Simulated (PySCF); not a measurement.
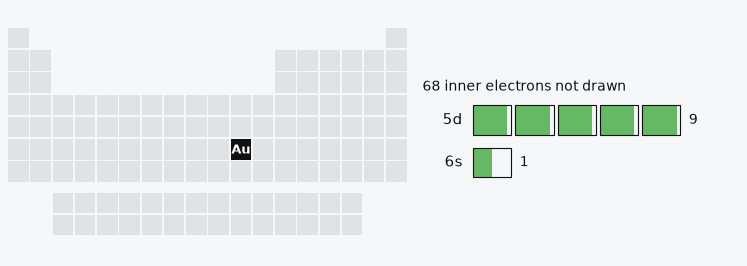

**Figure 1.** Left, the place of gold in the periodic table; right, the outer shells of the nominal configuration: a box for each of the 2l + 1 orbitals, shaded by the share of the shell that is filled, with the electron count at the right.

## Atomic calculation for Au⁺

Au⁺, configuration 1s2 2s2 2p6 3s2 3p6 3d10 4s2 4p6 4d10 4f14 5s2 5p6 5d9 6s1, multiplicity 3. Computed at this level: unrestricted r2SCAN, ANO-RCC-VDZP, spin-free X2C-1e, Gaussian nucleus (PySCF).

## Input file
```python
from pyscf import gto, scf, dft, mp, cc
import basis_set_exchange as bse
mol = gto.M(atom="Au 0 0 0", charge=1, spin=2, symmetry="D2h",
            basis=gto.basis.parse(bse.get_basis("ANO-RCC-VDZP", elements=["Au"], fmt="nwchem")),
            nucmod="G")
mf = dft.UKS(mol, xc="R2SCAN").sfx2c1e()
mf.irrep_nelec = {'Ag': (12, 10), 'B1g': (3, 3), 'B2g': (3, 3), 'B3g': (3, 3), 'Au': (1, 1), 'B1u': (6, 6), 'B2u': (6, 6), 'B3u': (6, 6)}
mf.kernel()
```

The script is an equivalent of what the driver set up; the driver started from orbitals of its own, so the log can be shorter than this script's would be, and it computed the properties (radii, ⟨L²⟩, response) afterwards. It held the occupations shell by shell, which the script's counts by irreducible representation don't always enforce.

## Output (extracts)
```
damping factor = 0
level_shift factor = 0
DIIS = <class 'pyscf.scf.diis.CDIIS'>
diis_start_cycle = 1
diis_space = 10
diis_damp = 0
SCF conv_tol = 1e-09
SCF conv_tol_grad = None
number electrons alpha = 40  beta = 38
XC functionals = R2SCAN
    J. W. Furness, A. D. Kaplan, J. Ning, J. P. Perdew, and J. Sun.,  J. Phys. Chem. Lett. 11, 8208-8215 (2020)
    J. W. Furness, A. D. Kaplan, J. Ning, J. P. Perdew, and J. Sun.,  J. Phys. Chem. Lett. 11, 9248-9248 (2020)
    J. W. Furness, A. D. Kaplan, J. Ning, J. P. Perdew, and J. Sun.,  J. Phys. Chem. Lett. 11, 8208-8215 (2020)
    J. W. Furness, A. D. Kaplan, J. Ning, J. P. Perdew, and J. Sun.,  J. Phys. Chem. Lett. 11, 9248-9248 (2020)
cycle= 1 E= -19013.5391673573  delta_E= -0.0115  |g|= 0.112  |ddm|= 0.127
cycle= 2 E= -19013.5385587553  delta_E= 0.000609  |g|= 0.11  |ddm|= 0.0735
cycle= 3 E= -19013.5411585479  delta_E= -0.0026  |g|= 0.0116  |ddm|= 0.0469
cycle= 4 E= -19013.541200154  delta_E= -4.16e-05  |g|= 0.000155  |ddm|= 0.00589
cycle= 5 E= -19013.541200178  delta_E= -2.39e-08  |g|= 1.98e-05  |ddm|= 0.00038
cycle= 6 E= -19013.5412001786  delta_E= -6.4e-10  |g|= 3.78e-06  |ddm|= 7.88e-05
converged SCF energy = -19013.5412001786  <S^2> = 2.0015451  2S+1 = 3.0010299
```

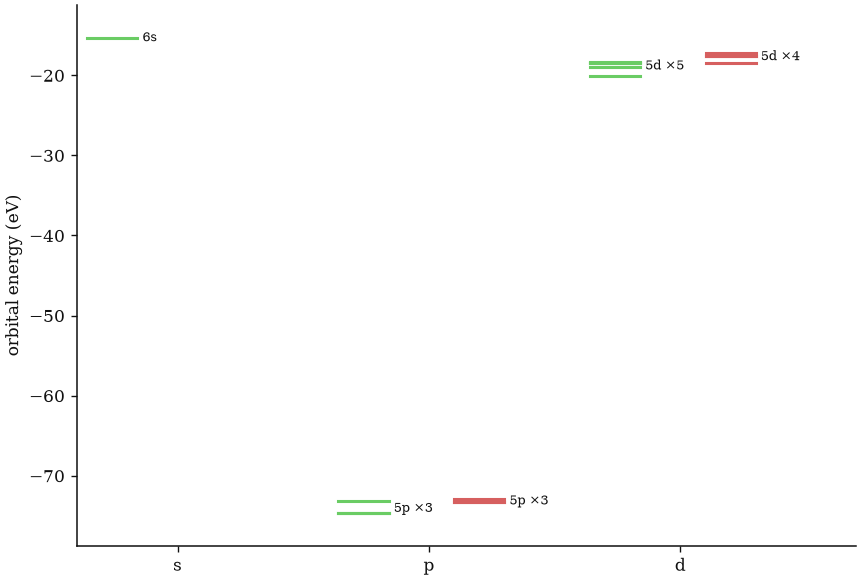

**Figure 2.** Orbital energies of the mean field, from the top down to −74.6 eV, by angular momentum, α spin at the left of each column and β at the right; ×n counts the orbitals under one label. Empty levels that the record names by l alone aren't drawn. The highest filled orbital is 6s α at −15.3 eV, the lowest empty one d β at −16.8 eV.

## Key numbers

| quantity | value |
| --- | --- |
| outcome | converged |
| total energy | −19013.5412 hartree |
| ⟨S²⟩ | 2.002 |
| ⟨L²⟩ | 6.01 |
| SCF iterations | 6 |
| hardware | 1 CPU thread, shared host |
| CPU time | 6.9 s (integrals apart) |

## Remarks

This is not the ground configuration of the species.
